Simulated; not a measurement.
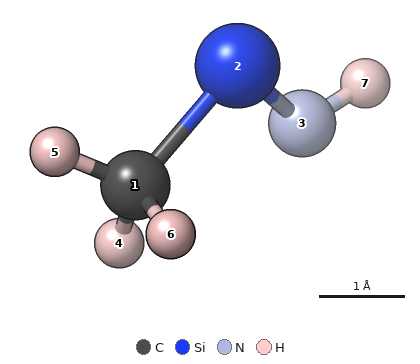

*The starting structure (ball-and-stick view, seen at a tilt; atoms are numbered from 1 in the order of the input).*

# Run report: CH₄NSi, geometry relaxation

- system: CH₄NSi, multiplicity 2
- method: wB97X-V/def2-SVP, UKS

Figures and captions count atoms from 1; the log counts them from 0 in places.

The program's output
```
The last accepted step is kept in runs//last_step.txt (removed where the run ends without a failure and the disk answers)
Functional definition: wB97X-V
  name "wB97X-V"
  parameter omega = 0.3/bohr
  parameter cx = 0.167
  parameter cx1 = 0.603
  parameter cx2 = 1.194
  parameter css0 = 0.556
  parameter css1 = -0.257
  parameter cos0 = 1.219
  parameter cos1 = -1.850
  parameter b = 6.0
  parameter c = 0.01
  exchange = spin_sum(e_x_unif_sr(omega)*poly(b97_u_x, 1 - cx, cx1, cx2)) + cx*exact_x_sr(omega) + exact_x_lr(omega)
  correlation = spin_sum(e_c_pw_same_spin*poly(b97_u_same, css0, css1))
      + integral(e_c_pw_opposite_spin*poly(b97_u_opposite, cos0, cos1)) + vv10(b, c)
712 factors; integrals over basis functions are off by at most 3.9e-4 eV
247 factors; integrals over basis functions are off by at most 5.4e-7 eV
mean field evaluation 1: about -10452.8819 eV, gradient 4.0e1 eV
mean field evaluation 2: about -10437.9405 eV, gradient 6.6e1 eV
mean field evaluation 4: about -10460.8645 eV, gradient 3.3e0 eV
mean field evaluation 8: about -10460.9659 eV, gradient 3.3e-1 eV
mean field evaluation 16: about -10460.9770 eV, gradient 3.1e-3 eV
mean field evaluation 32: about -10460.8428 eV, gradient 1.5e0 eV
mean field -10460.97698328 eV, -384.4338134306 hartree, gradient 4.6e-5 eV, S^2 0.767368; 2 other end points of the search recorded, 0 dependent functions left out
the calculation of the forces begins
reference -10460.97698203 eV, -384.4338133846 hartree; 16, 15 occupied and 50, 51 virtual orbitals, 712 factors
relax step   1: F+E_penalty+E_count = -10460.97698328 eV  Δ(F+E_penalty+E_count) = +0.000e0 eV  max|allowed force component| = 3.224e0 eV/Å  Δτ_max = 0.0000 Å  (58 SCF iters, accepted)
these checks for a lower state are left out or cut short: starts, cluster_reference, orbital_swaps, neighbouring_geometries, increment
712 factors; integrals over basis functions are off by at most 3.8e-4 eV
247 factors; integrals over basis functions are off by at most 5.6e-7 eV
mean field -10461.21590598 eV, -384.4425936781 hartree, gradient 1.3e-5 eV, S^2 0.761886; 0 other end points of the search recorded, 0 dependent functions left out
[... from here on the field's lines of each further geometry are left out, up to the last ...]
relax step   2: F+E_penalty+E_count = -10461.21590598 eV  Δ(F+E_penalty+E_count) = -2.389e-1 eV  max|allowed force component| = 2.571e0 eV/Å  Δτ_max = 0.1948 Å  (47 SCF iters, accepted)
relax step   3: F+E_penalty+E_count = -10461.33635283 eV  Δ(F+E_penalty+E_count) = -1.204e-1 eV  max|allowed force component| = 3.595e-1 eV/Å  Δτ_max = 0.0482 Å  (42 SCF iters, accepted)
relax step   4: F+E_penalty+E_count = -10461.34125525 eV  Δ(F+E_penalty+E_count) = -4.902e-3 eV  max|allowed force component| = 2.132e-1 eV/Å  Δτ_max = 0.0204 Å  (38 SCF iters, accepted)
relax step   5: F+E_penalty+E_count = -10461.34637859 eV  Δ(F+E_penalty+E_count) = -5.123e-3 eV  max|allowed force component| = 8.839e-2 eV/Å  Δτ_max = 0.0663 Å  (40 SCF iters, accepted)
relax step   6: F+E_penalty+E_count = -10461.34059407 eV  Δ(F+E_penalty+E_count) = +5.785e-3 eV  max|allowed force component| = 4.522e-1 eV/Å  Δτ_max = 0.0489 Å  (40 SCF iters, rejected (line search))
relax step   7: F+E_penalty+E_count = -10461.34856817 eV  Δ(F+E_penalty+E_count) = -2.190e-3 eV  max|allowed force component| = 5.900e-2 eV/Å  Δτ_max = 0.0245 Å  (38 SCF iters, accepted)
relax step   8: F+E_penalty+E_count = -10461.34778537 eV  Δ(F+E_penalty+E_count) = +7.828e-4 eV  max|allowed force component| = 2.085e-1 eV/Å  Δτ_max = 0.0509 Å  (39 SCF iters, rejected (line search))
relax step   9: F+E_penalty+E_count = -10461.34981027 eV  Δ(F+E_penalty+E_count) = -1.242e-3 eV  max|allowed force component| = 2.347e-2 eV/Å  Δτ_max = 0.0254 Å  (38 SCF iters, accepted)
relax step  10: F+E_penalty+E_count = -10461.35004982 eV  Δ(F+E_penalty+E_count) = -2.395e-4 eV  max|allowed force component| = 3.483e-2 eV/Å  Δτ_max = 0.0331 Å  (38 SCF iters, accepted)
relax step  11: F+E_penalty+E_count = -10461.35013211 eV  Δ(F+E_penalty+E_count) = -8.229e-5 eV  max|allowed force component| = 1.666e-2 eV/Å  Δτ_max = 0.0086 Å  (35 SCF iters, accepted)
relax step  12: F+E_penalty+E_count = -10461.35027979 eV  Δ(F+E_penalty+E_count) = -1.477e-4 eV  max|allowed force component| = 1.180e-2 eV/Å  Δτ_max = 0.0157 Å  (36 SCF iters, accepted)
relax step  13: F+E_penalty+E_count = -10461.35034693 eV  Δ(F+E_penalty+E_count) = -6.714e-5 eV  max|allowed force component| = 1.717e-2 eV/Å  Δτ_max = 0.0257 Å  (35 SCF iters, accepted)
relax step  14: F+E_penalty+E_count = -10461.35037210 eV  Δ(F+E_penalty+E_count) = -2.518e-5 eV  max|allowed force component| = 1.479e-2 eV/Å  Δτ_max = 0.0104 Å  (36 SCF iters, accepted)
the calculation of the forces begins
reference -10461.35038983 eV, -384.4475358683 hartree; 16, 15 occupied and 50, 51 virtual orbitals, 712 factors
relax step  15: F+E_penalty+E_count = -10461.35039094 eV  Δ(F+E_penalty+E_count) = -1.883e-5 eV  max|allowed force component| = 9.908e-3 eV/Å  Δτ_max = 0.0118 Å  (35 SCF iters, accepted)
712 factors; integrals over basis functions are off by at most 4.1e-4 eV
247 factors; integrals over basis functions are off by at most 5.7e-7 eV
mean field evaluation 128: about -10461.3500 eV, gradient 6.4e-2 eV
```

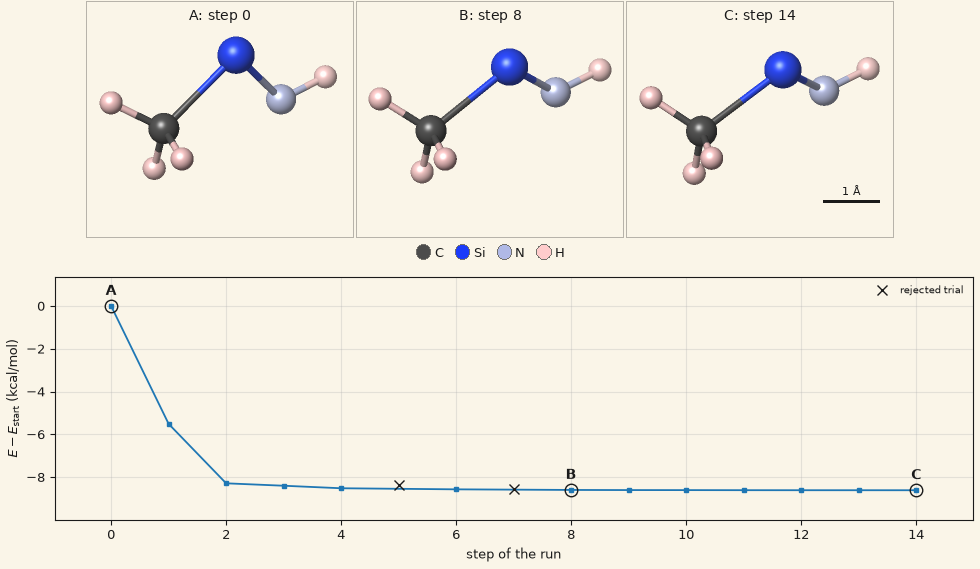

*Frames of the relaxation (ball-and-stick view, seen at a tilt) above the curves, on which the letters mark them (the first geometry is step 0 here and step 1 in the log).*

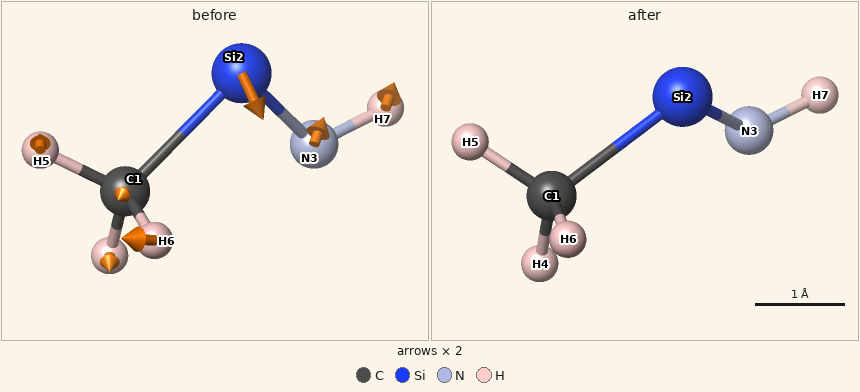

*Before (left) and after (right) the relaxation, at one scale (ball-and-stick view, seen at a tilt). The orange arrows give the displacements, magnified 2 times.*

The largest move after the best rigid fit is that of Si2, 0.29 Å. Largest moves by element: Si 0.29 Å, H 0.24 Å, N 0.19 Å, C 0.10 Å. Distances before and after: Si2–N3 1.709 → 1.602 Å, N3–H7 1.008 → 1.015 Å, C1–H4 1.094 → 1.101 Å, C1–H6 1.098 → 1.103 Å. Among the angles that change: C1–Si2–N3 98.7° → 115.2°, Si2–N3–H7 121.7° → 133.1°, Si2–C1–H4 115.0° → 109.3°. Over 14 geometry steps the energy falls by 8.61 kcal/mol. Largest force component: 3.2 eV/Å at the start, 0.0099 eV/Å at the end. The line search rejected the trial steps at points 5, 7 (counted from 0) and went back. (Atoms are counted from 1 in the order of the input.)

```
mean field -10461.35039094 eV, -384.4475359089 hartree, gradient 1.0e-5 eV, S^2 0.758747; 1 other end points of the search recorded, 0 dependent functions left out
the calculation of the forces begins
reference -10461.35038983 eV, -384.4475358683 hartree; 16, 15 occupied and 50, 51 virtual orbitals, 712 factors
Total energy: -10461.35038983 eV, -384.4475358683 hartree
Atom 0 at    -0.741317     0.873140    -0.558624 Å, force     0.001412     0.009782     0.001858 eV/Å
Atom 1 at     0.742642     0.494885     0.566377 Å, force    -0.009282     0.009908    -0.005904 eV/Å
Atom 2 at     1.119934    -1.056496     0.697390 Å, force     0.008100    -0.009360     0.004020 eV/Å
Atom 3 at    -1.127814    -0.067525    -0.980397 Å, force    -0.000680    -0.000562    -0.000017 eV/Å
Atom 4 at    -0.434820     1.551235    -1.372209 Å, force    -0.002261    -0.005455     0.006494 eV/Å
Atom 5 at    -1.532839     1.377247     0.020361 Å, force     0.006136    -0.004062    -0.004532 eV/Å
Atom 6 at     1.841115    -1.553685     1.211002 Å, force    -0.003425    -0.000252    -0.001918 eV/Å
Dipole moment:    -0.072283     0.256343    -0.029085 e Å
```

Trajectory as extended XYZ (Å, eV, eV/Å), 15 frames, from step=1 to step=15
```
7
Properties=species:S:1:pos:R:3:forces:R:3 step=1 energy=-10460.97698
C    -0.6600    0.8247   -0.5521   -0.0569   0.8727  -0.1116
Si    0.9638    0.6538    0.4277   -0.8672  -3.2236  -0.0413
N     0.9322   -1.0344    0.6907    0.5481   3.0712  -0.2003
H    -1.0264   -0.1018   -1.0043    0.2240  -0.3020   0.0719
H    -0.5625    1.5834   -1.3341   -0.0408   0.2557  -0.2626
H    -1.4314    1.1950    0.1359   -0.1786   0.0885   0.1693
H     1.6512   -1.5019    1.2201    0.3714  -0.7625   0.3747
7
Properties=species:S:1:pos:R:3:forces:R:3 step=2 energy=-10461.21591
C    -0.7201    0.8862   -0.5951    0.1923   0.1024   0.1854
Si    0.8839    0.5041    0.3846    0.0205  -2.4711   0.4286
N     1.0534   -1.1302    0.7708   -0.2089   2.5711  -0.5417
H    -1.0894   -0.0351   -1.0627   -0.0501  -0.1273  -0.0480
H    -0.5859    1.6690   -1.3599    0.1418  -0.0607   0.0237
H    -1.4801    1.2613    0.1120   -0.0024  -0.0598   0.0481
H     1.8052   -1.5365    1.3342   -0.0931   0.0454  -0.0961
7
Properties=species:S:1:pos:R:3:forces:R:3 step=3 energy=-10461.33635
C    -0.7220    0.8799   -0.5899    0.1360   0.0915   0.1204
Si    0.8665    0.4594    0.3900   -0.2293  -0.0684  -0.1310
N     1.0377   -1.0951    0.7773    0.3595   0.1166   0.1639
H    -1.0963   -0.0394   -1.0643   -0.0318  -0.0283  -0.0216
H    -0.5496    1.6616   -1.3505    0.0493  -0.0998   0.0667
H    -1.4819    1.2626    0.1152    0.0304  -0.0474  -0.0223
H     1.8124   -1.5103    1.3062   -0.3140   0.0357  -0.1762
7
Properties=species:S:1:pos:R:3:forces:R:3 step=4 energy=-10461.34125
C    -0.7228    0.8774   -0.5853    0.0965   0.0233   0.0531
Si    0.8609    0.4621    0.3900   -0.1798   0.0670  -0.0996
N     1.0473   -1.0897    0.7601    0.2132   0.0176   0.1559
H    -1.1001   -0.0414   -1.0604   -0.0123  -0.0046  -0.0071
H    -0.5361    1.6528   -1.3459    0.0030  -0.0345   0.0180
H    -1.4831    1.2630    0.1161    0.0168  -0.0133  -0.0139
H     1.8007   -1.5053    1.3093   -0.1373  -0.0555  -0.1063
7
Properties=species:S:1:pos:R:3:forces:R:3 step=5 energy=-10461.34638
C    -0.7257    0.8754   -0.5756   -0.0823  -0.0225  -0.0552
Si    0.8200    0.4729    0.4410    0.0305   0.0108   0.0263
N     1.0707   -1.0830    0.7444    0.0151   0.0813   0.0035
H    -1.1104   -0.0472   -1.0387    0.0063   0.0008   0.0113
H    -0.5046    1.6220   -1.3541    0.0179   0.0129  -0.0079
H    -1.4988    1.2983    0.0876    0.0004   0.0051   0.0121
H     1.8157   -1.5195    1.2793    0.0122  -0.0884   0.0100
7
Properties=species:S:1:pos:R:3:forces:R:3 step=6 energy=-10461.34059 accepted=F
C    -0.7372    0.8692   -0.5881    0.2158   0.1870   0.4522
Si    0.7993    0.4947    0.4796   -0.1245   0.0935  -0.0959
N     1.0788   -1.0609    0.7339    0.1264  -0.1031   0.0550
H    -1.1120   -0.0741   -1.0035   -0.0314  -0.0224  -0.2141
H    -0.4719    1.6154   -1.3545   -0.1181  -0.1396  -0.1116
H    -1.5048    1.3143    0.0696   -0.0053  -0.0015  -0.0705
H     1.8147   -1.5398    1.2469   -0.0630  -0.0138  -0.0151
7
Properties=species:S:1:pos:R:3:forces:R:3 step=7 energy=-10461.34857
C    -0.7286    0.8747   -0.5730   -0.0590  -0.0107  -0.0343
Si    0.8116    0.4833    0.4615    0.0089   0.0029   0.0167
N     1.0811   -1.0734    0.7382    0.0144   0.0494   0.0065
H    -1.1109   -0.0529   -1.0280    0.0109   0.0069   0.0114
H    -0.4952    1.6110   -1.3583    0.0088   0.0038  -0.0051
H    -1.5069    1.3102    0.0765    0.0136  -0.0018   0.0044
H     1.8158   -1.5341    1.2670    0.0024  -0.0506   0.0004
7
Properties=species:S:1:pos:R:3:forces:R:3 step=8 energy=-10461.34778 accepted=F
C    -0.7390    0.8721   -0.5758    0.2085   0.0663   0.1784
Si    0.7890    0.5043    0.5019   -0.0625   0.0821  -0.0611
N     1.0944   -1.0492    0.7288    0.0290  -0.0918   0.0001
H    -1.1066   -0.0691   -1.0060   -0.0589  -0.0403  -0.0569
H    -0.4717    1.5906   -1.3675   -0.0704  -0.0176  -0.0098
H    -1.5107    1.3274    0.0667   -0.0522   0.0114  -0.0704
H     1.8115   -1.5573    1.2359    0.0065  -0.0101   0.0197
7
Properties=species:S:1:pos:R:3:forces:R:3 step=9 energy=-10461.34981
C    -0.7316    0.8746   -0.5712   -0.0235  -0.0074  -0.0121
Si    0.8010    0.4931    0.4824    0.0079   0.0050   0.0121
N     1.0919   -1.0628    0.7330    0.0051   0.0119   0.0006
H    -1.1105   -0.0585   -1.0170    0.0037   0.0040   0.0045
H    -0.4864    1.5999   -1.3634    0.0022  -0.0013   0.0003
H    -1.5131    1.3216    0.0663    0.0085  -0.0007  -0.0017
H     1.8156   -1.5491    1.2538   -0.0039  -0.0115  -0.0037
7
Properties=species:S:1:pos:R:3:forces:R:3 step=10 energy=-10461.35005
C    -0.7332    0.8725   -0.5669   -0.0300   0.0310  -0.0108
Si    0.7866    0.5037    0.5102    0.0083  -0.0348   0.0109
N     1.1028   -1.0530    0.7204   -0.0127   0.0172  -0.0019
H    -1.1112   -0.0654   -1.0027    0.0079   0.0027   0.0050
H    -0.4729    1.5839   -1.3675   -0.0027  -0.0079   0.0026
H    -1.5195    1.3363    0.0528    0.0134  -0.0075  -0.0093
H     1.8143   -1.5593    1.2375    0.0159  -0.0007   0.0035
7
Properties=species:S:1:pos:R:3:forces:R:3 step=11 energy=-10461.35013
C    -0.7346    0.8743   -0.5668   -0.0116   0.0075   0.0059
Si    0.7813    0.5012    0.5165    0.0035   0.0132   0.0014
N     1.1033   -1.0540    0.7228    0.0000  -0.0167  -0.0113
H    -1.1112   -0.0653   -0.9998   -0.0044   0.0003  -0.0017
H    -0.4704    1.5815   -1.3698    0.0054  -0.0069   0.0065
H    -1.5220    1.3416    0.0485    0.0090  -0.0064  -0.0066
H     1.8205   -1.5604    1.2324   -0.0018   0.0089   0.0058
7
Properties=species:S:1:pos:R:3:forces:R:3 step=12 energy=-10461.35028
C    -0.7367    0.8739   -0.5647    0.0004  -0.0019   0.0012
Si    0.7714    0.4985    0.5284    0.0014  -0.0118   0.0025
N     1.1077   -1.0572    0.7140   -0.0015   0.0108  -0.0016
H    -1.1169   -0.0653   -0.9958   -0.0003   0.0032   0.0011
H    -0.4605    1.5741   -1.3697    0.0001  -0.0019   0.0008
H    -1.5244    1.3507    0.0421    0.0010  -0.0004  -0.0023
H     1.8263   -1.5560    1.2296   -0.0011   0.0021  -0.0016
7
Properties=species:S:1:pos:R:3:forces:R:3 step=13 energy=-10461.35035
C    -0.7391    0.8731   -0.5614    0.0037   0.0116   0.0009
Si    0.7565    0.4977    0.5493   -0.0082  -0.0172  -0.0051
N     1.1145   -1.0566    0.7038    0.0035   0.0111   0.0068
H    -1.1228   -0.0670   -0.9872    0.0027   0.0025   0.0018
H    -0.4464    1.5617   -1.3712   -0.0054  -0.0069   0.0065
H    -1.5290    1.3647    0.0307    0.0055  -0.0025  -0.0061
H     1.8332   -1.5549    1.2199   -0.0018   0.0013  -0.0048
7
Properties=species:S:1:pos:R:3:forces:R:3 step=14 energy=-10461.35037
C    -0.7403    0.8732   -0.5601    0.0050   0.0110   0.0016
Si    0.7500    0.4964    0.5573   -0.0073  -0.0148  -0.0047
N     1.1172   -1.0569    0.7008    0.0028   0.0123   0.0044
H    -1.1252   -0.0672   -0.9840    0.0007   0.0011   0.0007
H    -0.4409    1.5569   -1.3717   -0.0046  -0.0074   0.0076
H    -1.5311    1.3708    0.0257    0.0071  -0.0040  -0.0054
H     1.8373   -1.5544    1.2159   -0.0037   0.0018  -0.0043
7
Properties=species:S:1:pos:R:3:forces:R:3 step=15 energy=-10461.35039
C    -0.7413    0.8731   -0.5586    0.0014   0.0098   0.0019
Si    0.7426    0.4949    0.5664   -0.0093   0.0099  -0.0059
N     1.1199   -1.0565    0.6974    0.0081  -0.0094   0.0040
H    -1.1278   -0.0675   -0.9804   -0.0007  -0.0006   0.0000
H    -0.4348    1.5512   -1.3722   -0.0023  -0.0055   0.0065
H    -1.5328    1.3772    0.0204    0.0061  -0.0041  -0.0045
H     1.8411   -1.5537    1.2110   -0.0034  -0.0003  -0.0019
```

The run was set up as follows.

The input
```yaml
crystal:
  periodic: [false, false, false]
  atoms:
    - symbol: C
      position_ang: [-0.660000, 0.824700, -0.552100]
    - symbol: Si
      position_ang: [0.963800, 0.653800, 0.427700]
    - symbol: "N"
      position_ang: [0.932200, -1.034400, 0.690700]
    - symbol: H
      position_ang: [-1.026400, -0.101800, -1.004300]
    - symbol: H
      position_ang: [-0.562500, 1.583400, -1.334100]
    - symbol: H
      position_ang: [-1.431400, 1.195000, 0.135900]
    - symbol: H
      position_ang: [1.651200, -1.501900, 1.220100]
basis:
  gaussian: {orbitals: def2-SVP}
magnetization: {spin_polarized: true, initial_magnetization: 1}
hamiltonian: {xc: {name: wB97X-V}}
relax: {}
```

Run as:
```bash
dft run job.yaml --threads 1 --pin off --max-ram 3480MiB --events-out events.jsonl --progress --plain --runs-dir runs
```

Key numbers

- outcome: converged
- total energy: −384.447536 hartree
- basis functions: 66
- largest force: 0.015 eV/Å
- ⟨S²⟩: 0.759
- SCF solution under orbital rotations: stable
- dipole moment: 1.29 D
- hardware: 1 thread of Arm Neoverse V1, 24 GiB of memory available, shared host
- wall time: 2.4 min
- peak memory: 0.24 GiB
